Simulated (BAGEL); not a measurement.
**HF/def2-TZVP (density fitting with qzvpp-jkfit) run of SiF2 (SMILES F[Si]F)**

What is the electronic atomisation energy of SiF2 at HF/def2-TZVP (density fitting with qzvpp-jkfit)? 

The results are computed with BAGEL 1.2.2.

7 further runs of the same task are left out: 7 set aside as unsound or not needed.

## Step 1: The molecule

The species is SiF2 (3 atoms), meant as a singlet with charge 0. SMILES: `F[Si]F`. The shape is that of a PBE0-D4/def2-TZVP optimisation.

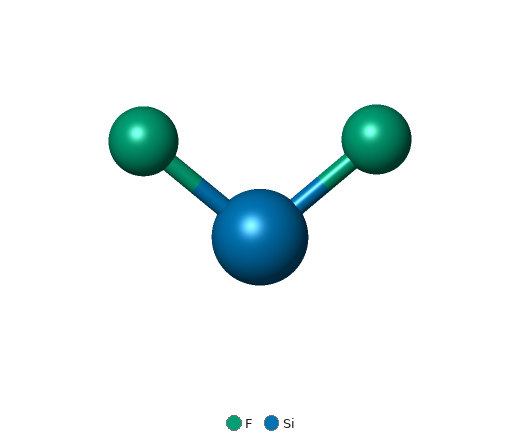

Viewed from a chosen angle; fluorine teal, silicon blue.

## Step 2: A single-point energy at HF/def2-TZVP (density fitting with qzvpp-jkfit)

calc.json

```json
{ "bagel" : [

{
  "title" : "molecule",
  "basis" : "def2-tzvp.json",
  "df_basis" : "qzvpp-jkfit",
  "angstrom" : "true",
  "geometry" : [
    { "atom" : "F", "xyz" : [       0.166300,       1.246800,       0.229400 ] },
    { "atom" : "Si", "xyz" : [      -0.594900,      -0.046400,      -0.330100 ] },
    { "atom" : "F", "xyz" : [       0.428600,      -1.200400,       0.100700 ] }
  ]
},

{ "title" : "hf" },

{ "title" : "print", "file" : "orbitals.molden", "orbitals" : "true" }

]}
```

The basis set def2-TZVP is read from a file made from the Basis Set Exchange's data (not shown).

Launch:

```
$ BAGEL_NUM_THREADS=1 BAGEL calc.json > calc.out
```

Standard output:

```text
* using 1 threads per process

  ===============================================================
  ===============================================================

  *** Geometry ***

  { "atom" : "F", "xyz" : [      0.314261,      2.356111,      0.433503 ] },
  { "atom" : "Si", "xyz" : [     -1.124198,     -0.087683,     -0.623799 ] },
  { "atom" : "F", "xyz" : [      0.809937,     -2.268427,      0.190295 ] },

  Number of auxiliary basis functions:      282

  Since a DF basis is specified, we compute 2- and 3-index integrals:
    o Being stored without compression. Storage requirement is 0.022 GB

  Number of basis functions:       99
  Number of electrons      :       32

    * METHOD: MOLECULE                             0.07

  *** RHF ***

  === Nuclear Repulsion ===
   100.6584136052

      * DIIS with orbital gradients will be used.

  === RHF iteration (def2-tzvp.json) ===
      0       -487.73303016          0.02784102           0.02
      1       -487.87467814          0.02116482           0.02
      2       -488.00943749          0.00108021           0.02
      3       -488.01078494          0.00023286           0.02
      4       -488.01084794          0.00008057           0.03
      5       -488.01085492          0.00001776           0.02
      6       -488.01085521          0.00000300           0.02
      7       -488.01085522          0.00000058           0.02
      8       -488.01085522          0.00000017           0.02
      9       -488.01085522          0.00000005           0.02
     10       -488.01085522          0.00000001           0.02
     11       -488.01085522          0.00000000           0.02
    * SCF iteration converged.

    * Permanent dipole moment:
           (    0.415347,     0.032382,     0.230467) a.u.

    * METHOD: HF                                   0.35

    * METHOD: PRINT                                0.01

  ===============================================================
```

It took 0.74 s on 1 thread of Intel Xeon 6975P-C (Granite Rapids), shared host; peak memory 0.082 GiB.

## Step 3: The F atom

calc.json

```json
{ "bagel": [

{
  "title": "molecule",
  "basis": "def2-tzvp.json",
  "df_basis": "qzvpp-jkfit",
  "angstrom": "true",
  "geometry": [
    { "atom": "F", "xyz": [    0.000000,    0.000000,    0.000000 ] }
  ]
},
{ "title": "uhf", "nopen": 1 },
{ "title": "print", "file": "orbitals.molden", "orbitals": "true" }

]}
```

The basis set def2-TZVP is read from a file made from the Basis Set Exchange's data (not shown).

Run the same way, it converges to -99.41180 Eh (log not shown).

## Step 4: The Si atom at the same level

input.json

```json
{ "bagel" : [

{
  "title" : "molecule",
  "basis" : "def2-tzvp.json",
  "df_basis" : "qzvpp-jkfit",
  "angstrom" : true,
  "geometry" : [
    { "atom" : "Si", "xyz" : [    0.000000,    0.000000,    0.000000 ] }
  ]
},
{
  "title" : "uhf",
  "nopen" : 2
},
{
  "title" : "print",
  "file" : "orbitals.molden",
  "orbitals" : true
}

]}
```

The basis set def2-TZVP is read from a file made from the Basis Set Exchange's data (not shown).

Run the same way, it converges to -288.85080 Eh (log not shown).

## Step 5: Summary of results

Level: HF/def2-TZVP (density fitting with qzvpp-jkfit).

| quantity | value |
| --- | --- |
| molecule: total energy | -488.01086 Eh |
| molecule: dipole moment | 1.21 D |
| molecule: HOMO energy | -11.02 eV |
| molecule: LUMO energy | 0.96 eV |
| molecule: HOMO–LUMO gap | 11.98 eV |
| F atom: total energy | -99.41180 Eh |
| F atom: dipole moment | 0.00 D |
| F atom: ⟨S²⟩ | 0.754 |
| Si atom: total energy | -288.85080 Eh |
| Si atom: dipole moment | 0.00 D |
| Si atom: ⟨S²⟩ | 2.015 |
| electronic atomisation energy | 9.155 eV |

**Reading.** Taking the molecule apart into free atoms costs 9.16 eV (211 kcal/mol), before zero-point energy and without spin-orbit coupling. Hartree–Fock lacks the correlation of the bonding pairs, which as a rule makes this value much too low; in minimal bases other errors can mask that.
